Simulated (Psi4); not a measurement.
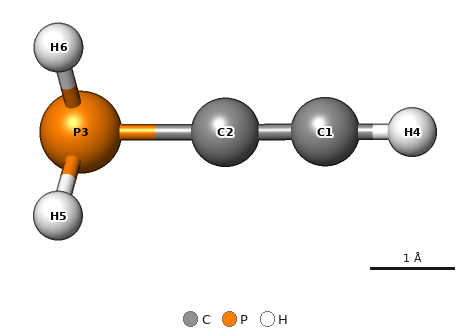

Figure 1. The structure as given in the input (ball-and-stick view, seen at a tilt; atoms are numbered from 1 in the order of the input). Bond lengths as drawn: C–C 1.20 Å, C–H 1.05 Å, C–P 1.76 Å and H–P 1.40 Å.

# Single-point calculation, with input and output: C₂H₃P

System: C₂H₃P (ethynylphosphane), SMILES C#CP.
Method: PBE0/cc-pVDZ, RKS (Psi4 1.11).

The geometry comes from this level: GFN2-xTB.

## Input (input.dat)
```
memory 1600 MB

molecule geom {
  0 1
  C     -2.49003542    -1.66830691    -0.23400479
  C     -0.45767277    -0.69027916     0.03620715
  P      2.63212393     0.44263055     0.55996365
  H     -4.29364673    -2.44861263    -0.51755819
  H      2.76287408     1.76819784    -1.72851359
  H      1.84637581     2.59635141     1.88388687
  units au
  symmetry c1
}

set basis cc-pVDZ
set reference rks
set puream true
set scf_type pk
set dft_radial_points 99
set dft_spherical_points 590

e_tot, wfn = energy('pbe0', return_wfn=True)
print_variables()
```

Command:
```bash
psi4 -i input.dat -o output.dat -n 1
```

## The program's output
```
Psi4 1.11 release

   => Loading Basis Set <=

    Name: CC-PVDZ
    Role: ORBITAL
    Keyword: BASIS

         ---------------------------------------------------------
                                   SCF
                              RKS Reference
                        1 Threads,   1525 MiB Core
         ---------------------------------------------------------

  ==> Geometry <==

    Molecular point group: c1
    Full point group: C1

    Geometry (in Bohr), charge = 0, multiplicity = 1:

       Center              X                  Y                   Z               Mass
    ------------   -----------------  -----------------  -----------------  -----------------
         C           -3.291321084123    -1.449983222882    -0.485837305751    12.000000000000
         C           -1.258958434123    -0.471955472882    -0.215625365751    12.000000000000
         P            1.830838265877     0.660954237118     0.308131134249    30.973761998420
         H           -5.094932394123    -2.230288942882    -0.769390705751     1.007825032230
         H            1.961588415877     1.986521527118    -1.980346105751     1.007825032230
         H            1.045090145877     2.814675097118     1.632054354249     1.007825032230

  Running in c1 symmetry.

  Rotational constants: A =      4.42567  B =      0.17269  C =      0.17215 [cm^-1]
  Rotational constants: A = 132678.18434  B =   5177.05969  C =   5160.93330 [MHz]
  Nuclear repulsion =   81.757481195485298

  Charge       = 0
  Multiplicity = 1
  Electrons    = 30
  Nalpha       = 15
  Nbeta        = 15

  ==> Algorithm <==

  SCF Algorithm Type is PK.
  DIIS enabled.
  MOM disabled.
  Fractional occupation disabled.
  Guess Type is SAD.
  Energy threshold   = 1.00e-06
  Density threshold  = 1.00e-06
  Integral threshold = 1.00e-12

  ==> Primary Basis <==

  Basis Set: CC-PVDZ
    Blend: CC-PVDZ
    Number of shells: 29
    Number of basis functions: 61
    Number of Cartesian functions: 64
    Spherical Harmonics?: true
    Max angular momentum: 2

  ==> DFT Potential <==

   => LibXC <=

    Version 7.1.2

   => Composite Functional: PBE0 <=

    PBE0 Hyb-GGA Exchange-Correlation Functional

    Deriv               =              1
    GGA                 =           TRUE
    Meta                =          FALSE

    Exchange Hybrid     =           TRUE
    MP2 Hybrid          =          FALSE

   => Exchange Functionals <=

    0.7500   Perdew, Burke & Ernzerhof

   => Exact (HF) Exchange <=

    0.2500               HF

   => Correlation Functionals <=

    1.0000   Perdew, Burke & Ernzerhof

   => LibXC Density Thresholds  <==

    XC_HYB_GGA_XC_PBEH:  1.00E-15

   => Molecular Quadrature <=

    Radial Scheme          =       TREUTLER
    Pruning Scheme         =           NONE
    Nuclear Scheme         =       TREUTLER

    Blocking Scheme        =         OCTREE
    BS radius alpha        =              1
    Pruning alpha          =              1
    Radial Points          =             99
    Spherical Points       =            590
    Total Points           =         332265
    Total Blocks           =           2453
    Max Points             =            256
    Max Functions          =             61
    Weights Tolerance      =       1.00E-15

  ==> Integral Setup <==

  Using in-core PK algorithm.
   Calculation information:
      Number of atoms:                   6
      Number of AO shells:              29
      Number of primitives:            109
      Number of atomic orbitals:        64
      Number of basis functions:        61

      Integral cutoff                 1.00e-12
      Number of threads:                 1

  Performing in-core PK
  Using 3577772 doubles for integral storage.
  We computed 94170 shell quartets total.
  Whereas there are 94830 unique shell quartets.

  ==> DiskJK: Disk-Based J/K Matrices <==

    J tasked:                  Yes
    K tasked:                  Yes
    wK tasked:                  No
    Memory [MiB]:              596
    Schwarz Cutoff:          1E-12

  Cached 100.0% of DFT collocation blocks in 0.535 [GiB].

  Minimum eigenvalue in the overlap matrix is 5.7102856333E-04.
  Reciprocal condition number of the overlap matrix is 1.3768536655E-04.
    Using symmetric orthogonalization.

  ==> Pre-Iterations <==

  SCF Guess: Superposition of Atomic Densities via on-the-fly atomic UHF (no occupation information).

   -------------------------
    Irrep   Nso     Nmo
   -------------------------
     A         61      61
   -------------------------
    Total      61      61
   -------------------------

  ==> Iterations <==

                        Total Energy        Delta E     RMS |[F,P]|

   @RKS iter SAD:  -418.57690281573360   -4.18577e+02   0.00000e+00
   @RKS iter   1:  -418.88898455795447   -3.12082e-01   8.22906e-03 ADIIS/DIIS
   @RKS iter   2:  -418.87806321049874    1.09213e-02   8.55540e-03 ADIIS/DIIS
   @RKS iter   3:  -419.05173074266565   -1.73668e-01   9.36395e-04 ADIIS/DIIS
   @RKS iter   4:  -419.05247204999296   -7.41307e-04   8.55563e-04 ADIIS/DIIS
   @RKS iter   5:  -419.05381570004170   -1.34365e-03   2.50185e-04 ADIIS/DIIS
   @RKS iter   6:  -419.05393935422364   -1.23654e-04   1.46622e-05 DIIS
   @RKS iter   7:  -419.05393997364081   -6.19417e-07   3.63819e-06 DIIS
   @RKS iter   8:  -419.05394001519545   -4.15546e-08   3.81650e-07 DIIS
  Energy and wave function converged.

  ==> Post-Iterations <==

   Electrons on quadrature grid:
      Ntotal   =   29.9999997332 ; deviation = -2.668e-07

    Orbital Energies [Eh]
    ---------------------

    Doubly Occupied:

       1A    -77.247246     2A    -10.241211     3A    -10.237378
       4A     -6.633539     5A     -4.769987     6A     -4.768768
       7A     -4.764925     8A     -0.787032     9A     -0.690871
      10A     -0.550827    11A     -0.446024    12A     -0.419040
      13A     -0.340982    14A     -0.297560    15A     -0.266326

    Virtual:

      16A      0.007457    17A      0.022298    18A      0.065642
      19A      0.080156    20A      0.081020    21A      0.116983
      22A      0.312850    23A      0.320107    24A      0.347135
      25A      0.402628    26A      0.417855    27A      0.450045
      28A      0.453584    29A      0.515317    30A      0.539881
      31A      0.569559    32A      0.574155    33A      0.637666
      34A      0.675229    35A      0.677365    36A      0.719169
      37A      0.786363    38A      0.908100    39A      0.920035
      40A      0.980935    41A      1.029329    42A      1.049052
      43A      1.114873    44A      1.159612    45A      1.204302
      46A      1.311428    47A      1.360099    48A      1.360484
      49A      1.416460    50A      1.457665    51A      1.548065
      52A      1.634569    53A      1.644317    54A      1.725289
      55A      1.997078    56A      2.032503    57A      2.051761
      58A      2.291306    59A      2.295949    60A      2.528457
      61A      3.199955

    Final Occupation by Irrep:
              A
    DOCC [    15 ]
    NA   [    15 ]
    NB   [    15 ]

  @RKS Final Energy:  -419.05394001519545

   => Energetics <=

    Nuclear Repulsion Energy =             81.7574811954852976
    One-Electron Energy =                -737.9295195807867458
    Two-Electron Energy =                 263.5450154003734156
    DFT Exchange-Correlation Energy =     -26.4269170302673935
    Empirical Dispersion Energy =           0.0000000000000000
    VV10 Nonlocal Energy =                  0.0000000000000000
    Total Energy =                       -419.0539400151954510

Computation Completed

Properties will be evaluated at   0.000000,   0.000000,   0.000000 [a0]

Properties computed using the SCF density matrix

 Multipole Moments:

 ------------------------------------------------------------------------------------
     Multipole            Electronic (a.u.)      Nuclear  (a.u.)        Total (a.u.)
 ------------------------------------------------------------------------------------

 L = 1.  Multiply by 2.5417464519 to convert [e a0] to [Debye]
 Dipole X            :          1.7928123           -1.9273570           -0.1345447
 Dipole Y            :         -0.7115884            0.9535891            0.2420007
 Dipole Z            :          0.6149864           -0.7044915           -0.0895051
 Magnitude           :                                                    0.2909944

 ------------------------------------------------------------------------------------

	total time  =          6 seconds =       0.10 minutes

  Variable Map:
  ----------------------------------------------------------------------------
  "CURRENT ENERGY"              =>    -419.053940015195
  "CURRENT REFERENCE ENERGY"    =>    -419.053940015195
  "DD SOLVATION ENERGY"         =>       0.000000000000
  "DFT FUNCTIONAL TOTAL ENERGY" =>    -419.053940015195
  "DFT TOTAL ENERGY"            =>    -419.053940015195
  "DFT VV10 ENERGY"             =>       0.000000000000
  "DFT XC ENERGY"               =>     -26.426917030267
  "GRID ELECTRONS ALPHA"        =>      14.999999866579
  "GRID ELECTRONS BETA"         =>      14.999999866579
  "GRID ELECTRONS TOTAL"        =>      29.999999733158
  "NUCLEAR REPULSION ENERGY"    =>      81.757481195485
  "ONE-ELECTRON ENERGY"         =>    -737.929519580787
  "PCM POLARIZATION ENERGY"     =>       0.000000000000
  "PE ENERGY"                   =>       0.000000000000
  "SCF ITERATION ENERGY"        =>    -419.053940015195
  "SCF ITERATIONS"              =>       8.000000000000
  "SCF TOTAL ENERGY"            =>    -419.053940015195
  "TWO-ELECTRON ENERGY"         =>     263.545015400373
  "XC GRID RADIAL POINTS"       =>      99.000000000000
  "XC GRID SPHERICAL POINTS"    =>     590.000000000000
  "XC GRID TOTAL POINTS"        =>  332265.000000000000

  Array Variable Map:
  ----------------------------------------------------------------------------
  "CURRENT DIPOLE"              =>      -0.134544654816 ... -0.089505105254 1 by 3
  "SCF DIPOLE"                  =>      -0.134544654816 ... -0.089505105254 1 by 3
  "SCF TOTAL ENERGIES"          =>    -418.576902815734 ... -419.053940015195 1 by 9

    Psi4 run time: 0:00:05.97
```

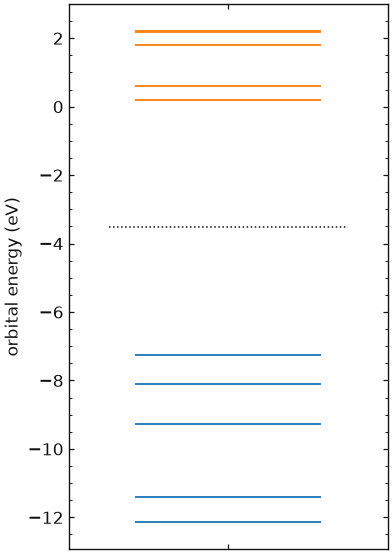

Figure 2. Orbital energies near the frontier; the dotted line parts filled from empty levels, and levels within 0.02 eV of each other stand side by side. Highest filled −7.25 eV, lowest empty 0.20 eV, 7.45 eV apart.

## Results in brief

- outcome: converged
- total energy: −419.053940 hartree
- basis functions: 61
- HOMO: −7.25 eV
- LUMO: 0.20 eV
- dipole moment: 0.74 D
- hardware: 1 thread of Intel Xeon (Granite Rapids), 16 GiB of memory available, shared host
- wall time: 6.9 s
- peak memory: 0.9 GiB
